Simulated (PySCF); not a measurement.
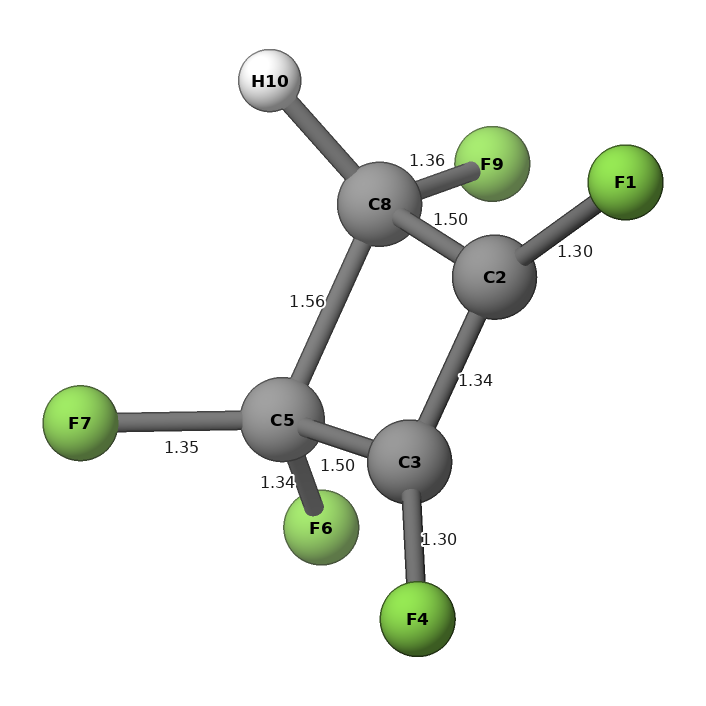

Bond lengths are marked in Å; every bond is drawn as one stick. Computed geometry: PBE0-D3(BJ)/def2-SVP optimisation. No frequency run is at hand to confirm it as a minimum.

Question: Which of the marked bonds are single, double, triple or aromatic?

Answer: F1–C2 single; C2–C3 double; C2–C8 single; C3–F4 single; C3–C5 single; C5–F6 single; C5–F7 single; C5–C8 single; C8–F9 single.

Question: Write the SMILES.

Answer: FC1=C(F)C(F)(F)[C@@H]1F

A run of the PBE0-D3(BJ)/def2-SVP geometry optimisation behind this (10 atoms in its input) took 56 s of wall time on one thread of Arm Neoverse V1, with a peak memory of 0.5 GiB. The host was shared with other jobs, which can slow a run.
